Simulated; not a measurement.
# H-terminated Si(111) with 3 oxygen atoms in back bonds of a 2×2 cell: bands and core levels, part 4 of 4

Wanted: the XPS lines and the band structure of H-terminated Si(111) with 3 oxygen atoms in back bonds of a 2×2 cell.

DFT, PBE, plane-wave PAW, scalar-relativistic; PAW set soft_1.

So far, gap on the k-mesh (eV): step 2 (relaxing the atoms) 1.09; step 3 (layer-resolved bands, DOS and potential) 1.09.

## 5. Z+1 stand-in on atom 5

System of this step: Si23PH8O3. The cell holds 35 atoms: 8 H, 1 P, 3 O and 23 Si. Cell: a = 7.679 Å, b = 7.679 Å, c = 24.784 Å, α = 90.0°, β = 90.0°, γ = 60.0°. It derives from Si. Regions: ad, 7 atoms (4 H and 3 O); L1, 4 atoms (1 P and 3 Si); L2, 4 atoms (4 Si); L3, 4 atoms (4 Si); mid, 4 atoms (4 Si); rest, 12 atoms (8 Si and 4 H). Vacuum lies along c.

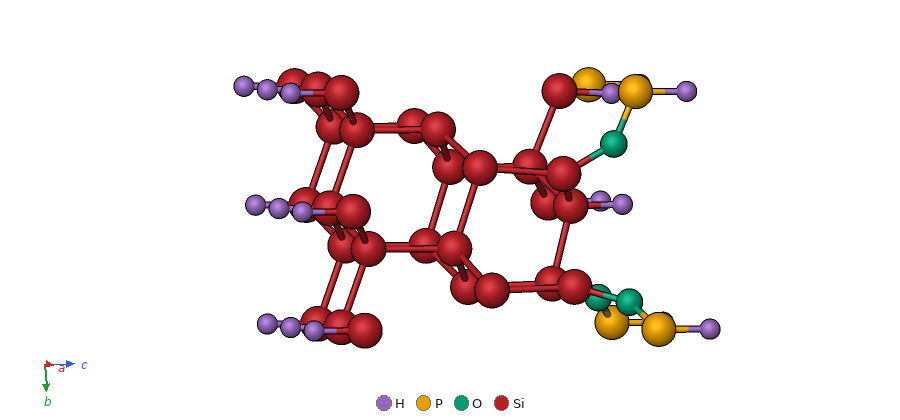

The cell of this step (hydrogen purple, phosphorus orange, oxygen teal, silicon red). Some periodic images of atoms are drawn too.

An atom with a screened core hole acts much like the next element, so total energies with that element on different sites give core-level shifts.

Input file input.yaml:

```yaml
crystal:
  lattice:
    - [7.6791796437, 0.0, 0.0]
    - [3.8395898218, 6.6503646517, 0.0]
    - [0.0, 0.0, 24.7837769138]
  atoms:
    - { symbol: H, position: [0.0, 0.0, 0.7426169217] }
    - { symbol: H, position: [0.488899613, 0.0222007741, 0.6824604002] }
    - { symbol: H, position: [0.0222007741, 0.488899613, 0.6824604002] }
    - { symbol: H, position: [0.488899613, 0.488899613, 0.6824604002] }
    - { symbol: P, position: [0.0, 0.0, 0.6831533455] }
    - { symbol: O, position: [0.8884546436, 0.2230907127, 0.6580136459] }
    - { symbol: O, position: [0.8884546436, 0.8884546436, 0.6580136459] }
    - { symbol: O, position: [0.2230907127, 0.8884546436, 0.6580136459] }
    - { symbol: Si, position: [0.4943835663, 0.0112328674, 0.6220642371] }
    - { symbol: Si, position: [0.0112328674, 0.4943835663, 0.6220642371] }
    - { symbol: Si, position: [0.4943835663, 0.4943835663, 0.6220642371] }
    - { symbol: Si, position: [0.8251018621, 0.3497962758, 0.5994115712] }
    - { symbol: Si, position: [0.3333333333, 0.3333333333, 0.5876144198] }
    - { symbol: Si, position: [0.8251018621, 0.8251018621, 0.5994115712] }
    - { symbol: Si, position: [0.3497962758, 0.8251018621, 0.5994115712] }
    - { symbol: Si, position: [0.8384821404, 0.3230357192, 0.5024625907] }
    - { symbol: Si, position: [0.3333333333, 0.3333333333, 0.4948328673] }
    - { symbol: Si, position: [0.8384821404, 0.8384821404, 0.5024625907] }
    - { symbol: Si, position: [0.3230357192, 0.8384821404, 0.5024625907] }
    - { symbol: Si, position: [0.1653878972, 0.1653878972, 0.4670611941] }
    - { symbol: Si, position: [0.6692242055, 0.1653878972, 0.4670611941] }
    - { symbol: Si, position: [0.1653878972, 0.6692242055, 0.4670611941] }
    - { symbol: Si, position: [0.6666666667, 0.6666666667, 0.4726341245] }
    - { symbol: Si, position: [0.1666666667, 0.1666666667, 0.37297596] }
    - { symbol: Si, position: [0.6666666667, 0.1666666667, 0.37297596] }
    - { symbol: Si, position: [0.1666666667, 0.6666666667, 0.37297596] }
    - { symbol: Si, position: [0.6666666667, 0.6666666667, 0.37297596] }
    - { symbol: Si, position: [0.0, 0.0, 0.34135233] }
    - { symbol: Si, position: [0.5, 0.0, 0.34135233] }
    - { symbol: Si, position: [0.0, 0.5, 0.34135233] }
    - { symbol: Si, position: [0.5, 0.5, 0.34135233] }
    - { symbol: H, position: [0.0, 0.0, 0.282442826] }
    - { symbol: H, position: [0.5, 0.0, 0.282442826] }
    - { symbol: H, position: [0.0, 0.5, 0.282442826] }
    - { symbol: H, position: [0.5, 0.5, 0.282442826] }
kpoints:
  mp_grid: { grid: [3, 3, 1] }
scf:
  occupations: { method: fermi_dirac, width: 0.02 }
  n_extra_bands: 27
hamiltonian:
  xc: pbe
  pseudopotentials: { kind: paw, paw: { folder: soft_1 } }
output:
  forces: true
  write_potential: true
  volumetric_format: []
efield:
  axis: 3
  dipole_correction: true
```

Run with:

```console
> dft run input.yaml --threads 4 --pin off --max-ram 11264MiB --backend cpu --events-out ev --progress --plain --runs-dir out
```

Numbers of over 12 decimals in the logs are rounded to 6 here.

The log of the run:

```text
[...]
Crystal: 35 atoms, lattice volume = 1265.691 Å³
Basis set: ecut = 420 eV, 24701 PW (Γ), exchange–correlation on 108×108×360 points (8 copies of the dense FFT grid, shifted against one another)
Bands: 89, of which v1, the nominal top of the filled ones, is band 62 counted from 1 (61 counted from 0)
Symmetry: 6 space group operations
[...]
k-points: 3 of 9 (time reversal used)
[...]
SCF iter   1: F=—  HF=-17214.726089 eV  |F-HF|=—  |Δ(HF+E_count)|=         —  Δρ=5.11e-2  dr2=3.23e1  ethr=3.10e-3  p=0.000 e·Å  D=4.28e-7 V/Å  ΔV_dip=-0.00 eV  dr2_dipole=3.83e-1  V_vac-E_F(+/−)=5.61/5.61 eV  ⟨swp⟩=9.7  Hψ=1725  notcnv=0  defer=20
[...]
SCF iter  20: F=-17205.169640 eV  HF=-17205.169640 eV  |F-HF|=3.28e-8  |Δ(HF+E_count)|=   1.04e-7  Δρ=1.30e-6  dr2=5.55e-8  ethr=8.13e-11  p=0.400 e·Å  D=5.72e-2 V/Å  ΔV_dip=-1.42 eV  dr2_dipole=8.19e-10  V_vac-E_F(+/−)=2.39/3.81 eV  ⟨swp⟩=32.3  Hψ=3369  notcnv=0
SCF 1 converged in 20 iterations: F = -17205.169640 eV  dr2 = 5.55e-8
[...]
SCF converged after 20 iterations
Free energy (F): -17205.169640 eV
[...]
Internal energy: -17205.150919 eV  (E = F + TS)
E sigma→0 (E₀):  -17205.160279 eV
Entropy (-TS):   -0.018721 eV (-0.535 meV/atom)
Fermi energy:    1.097006 eV
Dipole field:    D = 0.057211 V/Å  (p = 0.400172 e·Å, saw-weighted, corrected)
Work function:   Φ+ = 2.3918 eV   Φ− = 3.8097 eV
[...]
--- Forces (eV/Å), atoms counted from 1 ---
  atom   1  H     -0.00000000     0.00000000    -1.05335081
  atom   2  H     -0.00000000     0.05348456     0.16151280
  atom   3  H      0.04631899    -0.02674228     0.16151280
  atom   4  H     -0.04631899    -0.02674228     0.16151280
  atom   5  P     -0.00000000    -0.00000000    -3.95398648
  atom   6  O      0.00000000    -3.62990077     3.60947193
  atom   7  O      3.14358628     1.81495038     3.60947193
  atom   8  O     -3.14358628     1.81495038     3.60947193
  atom   9  Si    -0.00000000     0.07981693    -0.07590414
  atom  10  Si     0.06912349    -0.03990847    -0.07590414
  atom  11  Si    -0.06912349    -0.03990847    -0.07590414
  atom  12  Si    -0.00000000     0.70509589    -2.20077067
  atom  13  Si     0.00000000     0.00000000     0.15189012
  atom  14  Si    -0.61063095    -0.35254794    -2.20077067
  atom  15  Si     0.61063095    -0.35254794    -2.20077067
  atom  16  Si    -0.00000000     0.34285655     0.16836018
  atom  17  Si    -0.00000000    -0.00000000    -0.04513517
  atom  18  Si    -0.29692248    -0.17142827     0.16836018
  atom  19  Si     0.29692248    -0.17142827     0.16836018
  atom  20  Si    -0.03716446    -0.02145691     0.09806820
  atom  21  Si     0.03716446    -0.02145691     0.09806820
  atom  22  Si    -0.00000000     0.04291382     0.09806820
  atom  23  Si     0.00000000     0.00000000    -0.11919392
  atom  24  Si    -0.09750299    -0.05629338    -0.33556199
  atom  25  Si     0.09750299    -0.05629338    -0.33556199
  atom  26  Si    -0.00000000     0.11258675    -0.33556199
  atom  27  Si    -0.00000000    -0.00000000     0.41288846
  atom  28  Si     0.00000000     0.00000000     0.77449736
  atom  29  Si     0.00000000    -0.01870623     0.88242748
  atom  30  Si    -0.01620007     0.00935311     0.88242748
  atom  31  Si     0.01620007     0.00935311     0.88242748
  atom  32  H     -0.00000000     0.00000000    -0.77653176
  atom  33  H     -0.00000000     0.02166217    -0.77131279
  atom  34  H      0.01875999    -0.01083108    -0.77131279
  atom  35  H     -0.01875999    -0.01083108    -0.77131279
  max |Σ_I F_I| component: 4.93e-5 eV/Å
--- Band table (eV) ---
  k-point 0: bands = [... 58 lower, -0.5108, 0.0650, 0.0650, 0.8606, 1.1679, 1.4398, 1.4398, 1.7812, ... 23 higher]
  k-point 1: bands = [... 58 lower, -0.9455, -0.8020, -0.3233, 1.0907, 1.4458, 1.6537, 2.1336, 2.2343, ... 23 higher]
  k-point 2: bands = [... 58 lower, -1.1923, -1.0748, -0.8640, 1.5528, 1.5703, 1.9287, 2.4988, 2.6764, ... 23 higher]
```

Wall time 70 s (4 threads of Intel Xeon at 2.50GHz (Skylake/Cascade Lake), shared host); peak memory 1.9 GiB.

This run has no spin polarisation although its electron count is odd.

Numbers from this step:

```
free energy             : -17205.1696 eV
energy at zero smearing : -17205.1603 eV
smearing term TS        : 0.01872 eV
Fermi energy            : 1.097 eV
```

## 6. Z+1 stand-in on atom 11

System of this step: Si23PH8O3. The cell holds 35 atoms: 8 H, 23 Si, 3 O and 1 P. Cell: a = 7.679 Å, b = 7.679 Å, c = 24.784 Å, α = 90.0°, β = 90.0°, γ = 60.0°. It derives from Si. Regions: ad, 7 atoms (4 H and 3 O); L1, 4 atoms (3 Si and 1 P); L2, 4 atoms (4 Si); L3, 4 atoms (4 Si); mid, 4 atoms (4 Si); rest, 12 atoms (8 Si and 4 H). Vacuum lies along c.

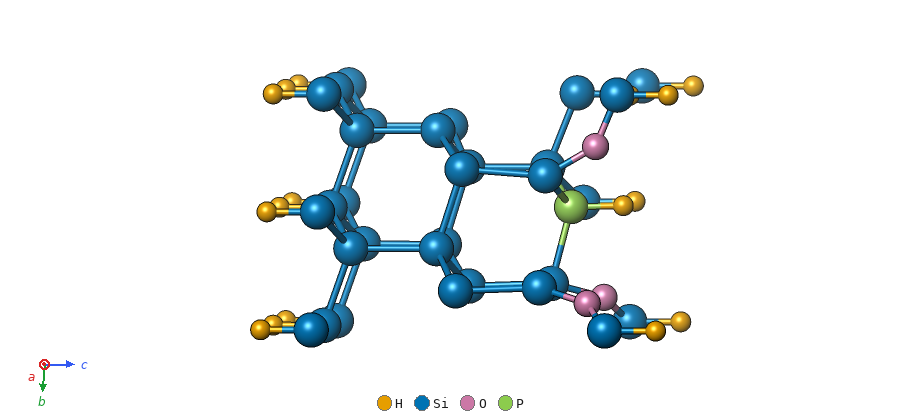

The cell of this step (hydrogen orange, silicon blue, oxygen pink, phosphorus green). Some periodic images of atoms are drawn too.

The same swap on atom 11.

Changes to input.yaml since step 5:

```diff
@@ -10,3 +10,3 @@
     - { symbol: H, position: [0.488899613, 0.488899613, 0.6824604002] }
-    - { symbol: P, position: [0.0, 0.0, 0.6831533455] }
+    - { symbol: Si, position: [0.0, 0.0, 0.6831533455] }
     - { symbol: O, position: [0.8884546436, 0.2230907127, 0.6580136459] }
@@ -16,3 +16,3 @@
     - { symbol: Si, position: [0.0112328674, 0.4943835663, 0.6220642371] }
-    - { symbol: Si, position: [0.4943835663, 0.4943835663, 0.6220642371] }
+    - { symbol: P, position: [0.4943835663, 0.4943835663, 0.6220642371] }
     - { symbol: Si, position: [0.8251018621, 0.3497962758, 0.5994115712] }
```

The log of the run:

```text
[...]
Crystal: 35 atoms, lattice volume = 1265.691 Å³
Basis set: ecut = 420 eV, 24701 PW (Γ), exchange–correlation on 108×108×360 points (8 copies of the dense FFT grid, shifted against one another)
Bands: 89, of which v1, the nominal top of the filled ones, is band 62 counted from 1 (61 counted from 0)
Symmetry: 2 space group operations
[...]
k-point 1: bands = [... 58 lower, -1.2443, -1.0232, -0.7463, 0.7407, 1.1617, 1.3294, 1.7355, 1.8677, ... 23 higher]
  k-point 2: bands = [... 58 lower, -1.2077, -1.0055, -0.6979, 0.8944, 1.0994, 1.3956, 1.8192, 1.8550, ... 23 higher]
  k-point 3: bands = [... 58 lower, -1.5965, -1.3622, -1.1117, 1.3098, 1.4954, 1.6833, 2.0393, 2.2753, ... 23 higher]
[key lines of the parts left out:]
SCF converged after 13 iterations
Free energy (F): -17208.318629 eV
Fermi energy:    0.772519 eV
Dipole field:    D = 0.007188 V/Å  (p = 0.050277 e·Å, saw-weighted, corrected)
Work function:   Φ+ = 3.5213 eV   Φ− = 3.6995 eV
```

The job ended after 60 s (4 threads; peak memory 2.3 GiB).

This step gave:

```
free energy             : -17208.3186 eV
energy at zero smearing : -17208.3135 eV
smearing term TS        : 0.01027 eV
Fermi energy            : 0.7725 eV
symmetry operations     : 2
```

## 7. Z+1 stand-in on atom 12

System of this step: Si23PH8O3. The cell holds 35 atoms: 8 H, 23 Si, 3 O and 1 P. Cell: a = 7.679 Å, b = 7.679 Å, c = 24.784 Å, α = 90.0°, β = 90.0°, γ = 60.0°. It derives from Si. Regions: ad, 7 atoms (4 H and 3 O); L1, 4 atoms (4 Si); L2, 4 atoms (1 P and 3 Si); L3, 4 atoms (4 Si); mid, 4 atoms (4 Si); rest, 12 atoms (8 Si and 4 H). Vacuum lies along c.

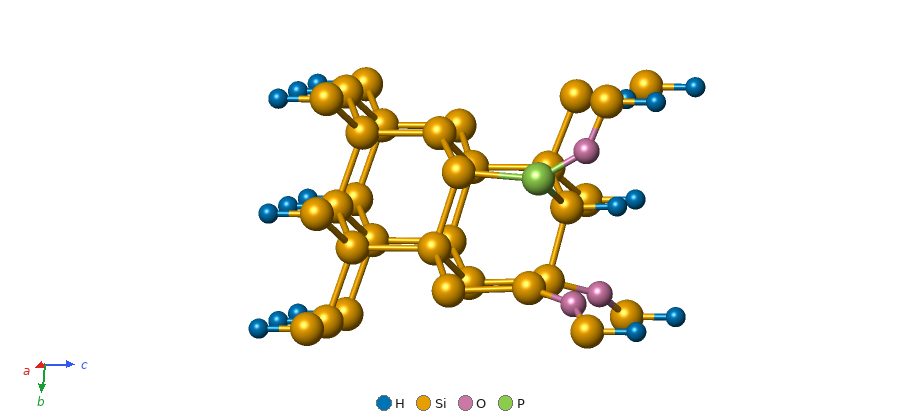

The cell of this step (hydrogen blue, silicon orange, oxygen pink, phosphorus green). Some periodic images of atoms are drawn too.

The same swap on atom 12.

Changes to input.yaml since step 6:

```diff
@@ -16,4 +16,4 @@
     - { symbol: Si, position: [0.0112328674, 0.4943835663, 0.6220642371] }
-    - { symbol: P, position: [0.4943835663, 0.4943835663, 0.6220642371] }
-    - { symbol: Si, position: [0.8251018621, 0.3497962758, 0.5994115712] }
+    - { symbol: Si, position: [0.4943835663, 0.4943835663, 0.6220642371] }
+    - { symbol: P, position: [0.8251018621, 0.3497962758, 0.5994115712] }
     - { symbol: Si, position: [0.3333333333, 0.3333333333, 0.5876144198] }
```

The log of the run:

```text
[...]
Crystal: 35 atoms, lattice volume = 1265.691 Å³
Basis set: ecut = 420 eV, 24701 PW (Γ), exchange–correlation on 108×108×360 points (8 copies of the dense FFT grid, shifted against one another)
Bands: 89, of which v1, the nominal top of the filled ones, is band 62 counted from 1 (61 counted from 0)
Symmetry: 2 space group operations
[...]
k-point 1: bands = [... 58 lower, -1.4226, -1.0792, -0.8101, 0.4547, 0.9391, 1.1083, 1.5908, 1.8320, ... 23 higher]
  k-point 2: bands = [... 58 lower, -1.3146, -1.0999, -0.7861, 0.7027, 0.9341, 1.3013, 1.5675, 1.8082, ... 23 higher]
  k-point 3: bands = [... 58 lower, -1.6837, -1.4851, -1.1761, 0.8350, 1.3198, 1.6250, 2.0948, 2.3092, ... 23 higher]
[key lines of the parts left out:]
SCF converged after 20 iterations
Free energy (F): -17207.396857 eV
Fermi energy:    0.687942 eV
Dipole field:    D = -0.002314 V/Å  (p = -0.016183 e·Å, saw-weighted, corrected)
Work function:   Φ+ = 3.7491 eV   Φ− = 3.6917 eV
```

Wall time 74 s (4 threads); peak memory 2.3 GiB; 3.3 min of CPU time.

This step gave:

```
free energy             : -17207.3969 eV
energy at zero smearing : -17207.3901 eV
smearing term TS        : 0.01351 eV
Fermi energy            : 0.6879 eV
```

## 8. Z+1 stand-in on atom 20

System of this step: Si23PH8O3. The cell holds 35 atoms: 8 H, 23 Si, 3 O and 1 P. Cell: a = 7.679 Å, b = 7.679 Å, c = 24.784 Å, α = 90.0°, β = 90.0°, γ = 60.0°. It derives from Si. Regions: ad, 7 atoms (4 H and 3 O); L1, 4 atoms (4 Si); L2, 4 atoms (4 Si); L3, 4 atoms (4 Si); mid, 4 atoms (1 P and 3 Si); rest, 12 atoms (8 Si and 4 H). Vacuum lies along c.

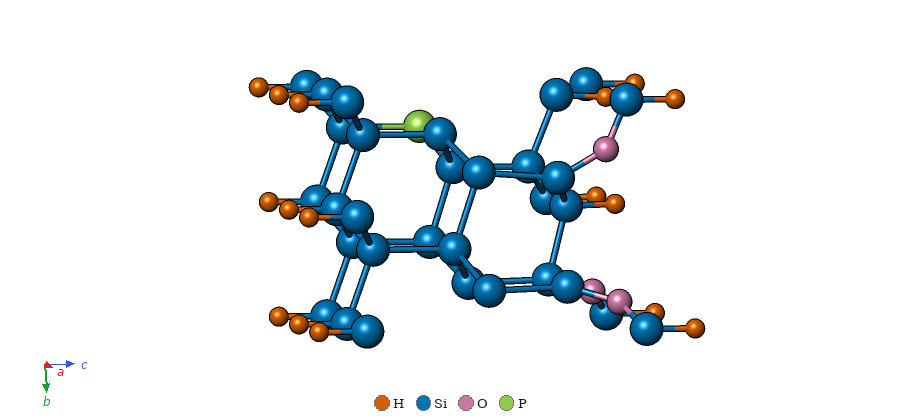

The cell of this step (hydrogen orange, silicon blue, oxygen pink, phosphorus green). Some periodic images of atoms are drawn too.

The same swap on atom 20.

Changes to input.yaml since step 7:

```diff
@@ -17,3 +17,3 @@
     - { symbol: Si, position: [0.4943835663, 0.4943835663, 0.6220642371] }
-    - { symbol: P, position: [0.8251018621, 0.3497962758, 0.5994115712] }
+    - { symbol: Si, position: [0.8251018621, 0.3497962758, 0.5994115712] }
     - { symbol: Si, position: [0.3333333333, 0.3333333333, 0.5876144198] }
@@ -25,3 +25,3 @@
     - { symbol: Si, position: [0.3230357192, 0.8384821404, 0.5024625907] }
-    - { symbol: Si, position: [0.1653878972, 0.1653878972, 0.4670611941] }
+    - { symbol: P, position: [0.1653878972, 0.1653878972, 0.4670611941] }
     - { symbol: Si, position: [0.6692242055, 0.1653878972, 0.4670611941] }
```

The log of the run:

```text
[...]
Crystal: 35 atoms, lattice volume = 1265.691 Å³
Basis set: ecut = 420 eV, 24701 PW (Γ), exchange–correlation on 108×108×360 points (8 copies of the dense FFT grid, shifted against one another)
Bands: 89, of which v1, the nominal top of the filled ones, is band 62 counted from 1 (61 counted from 0)
Symmetry: 2 space group operations
[...]
k-point 1: bands = [... 58 lower, -1.1995, -1.0569, -0.8646, 0.6591, 0.9812, 1.2920, 1.5053, 1.6835, ... 23 higher]
  k-point 2: bands = [... 58 lower, -1.2158, -1.1265, -0.8223, 0.7212, 1.0068, 1.3411, 1.4430, 1.7345, ... 23 higher]
  k-point 3: bands = [... 58 lower, -1.5347, -1.3368, -1.1540, 1.3180, 1.4344, 1.5504, 1.8501, 2.0596, ... 23 higher]
[key lines of the parts left out:]
SCF converged after 14 iterations
Free energy (F): -17207.940641 eV
Fermi energy:    0.667599 eV
Dipole field:    D = -0.014300 V/Å  (p = -0.100025 e·Å, saw-weighted, corrected)
Work function:   Φ+ = 3.9251 eV   Φ− = 3.5707 eV
```

The job ended after 61 s (4 threads; peak memory 2.3 GiB).

Numbers from this step:

| Quantity | Value |
| --- | --- |
| free energy | -17207.9406 eV |
| energy at zero smearing | -17207.9323 eV |
| smearing term TS | 0.01670 eV |
| Fermi energy | 0.6676 eV |

## 9. Shifts from the Z+1 runs

An atom with a screened core hole acts like the next element, so the difference of two such total energies is the shift between the two sites; positive is more bound. Shifts count from the last listed atom of each element.

```tsv
atom	region	replaced by	shell meant	free energy (eV)	shift (eV)
Si5	layer 1	P	2p	-17205.170	+2.77
Si11	layer 1	P	2p	-17208.319	-0.38
Si12	layer 2	P	2p	-17207.397	+0.54
Si20	middle	P	2p	-17207.941	+0.00
```

The stand-in's nearest image is 7.7 Å away. The method gives no absolute levels and the same shift for every shell of an atom.

## 10. Results

| Property | Result |
| --- | --- |
| ionisation potential | 5.02 eV (upper face; lower face 4.77 eV) |
| electron affinity (Kohn–Sham) | 3.94 eV (slab's lowest empty level against the upper vacuum) |
| Si core shifts among the listed atoms, from the last listed one | -0.38 to +2.77 eV |

What this shows: The valence top of H-terminated Si(111) with 3 oxygen atoms in back bonds of a 2×2 cell lies 5.02 eV (upper face; lower face 4.77 eV) below the vacuum and the lowest empty level 3.94 eV below the vacuum of the upper face. Only the strongest levels a point were stored, too few to count surface states. The upper face's value lies 0.25 eV above that of the hydrogen-covered lower face; the difference is the dipole step of the groups. Core shifts by the Z+1 route: Si -0.38 to +2.77 eV. Among the sites run, the most bound Si 2p level is that of Si5 (layer 1), bonded to 3 O and 1 H; the least bound, 3.15 eV shallower, that of Si11 (layer 1), bonded to 3 Si and 1 H. That is the order that electronegative neighbours give as a rule, though screening of the hole enters too. With the next element in place the extra electron enters the lowest empty band of the cell, and its attraction to the stand-in enters the order. At 21.2 eV the valence spectrum has its highest listed peaks within 10.8 eV at 3.9 eV (O 2p), 5.3 eV (O 2p) and 7.4 eV (O 2p). At 1486.7 eV the valence spectrum has its highest listed peaks within 13 eV at 3.7 eV (mixed, Si 3p leading), 6.4 eV (Si 3s), 7.3 eV (Si 3s), 8.3 eV (Si 3s) and 9.2 eV (Si 3s), and the deeper O 2s line at 19.7 eV is higher still. The shell named is the one with most of the intensity, cross sections included, not always the one with most states there. In the main run, from 1486.7 eV towards hard X-rays the Si 3s share grows by 25 points, as its cross section falls more slowly with photon energy than those of the shells it gains on. The spectra rest on a 3×3×1 mesh, so closely spaced maxima can be ripples of the mesh. The slab's own atoms span 8.5 Å, so bulk bands appear as a few quantum-well levels, and states of the two faces can mix. The affinity uses the Kohn–Sham gap, which is too small, so the true affinity is lower and the true ionisation potential usually higher.

[Logs are printed without paths, hosts, clocks, repeated set-up lines and the standing remarks that a program may print on its own settings, such as how far it seeks lower states.]

[Hosts, paths, dates, database ids (printed as entryN), source tags and the programs' standing remarks are cut or masked in the printed files.]

[Maps of the electrostatic potential energy from the program leave out the sawtooth potential of an applied field or a dipole correction, so their vacuum need not be flat; work functions include it.]
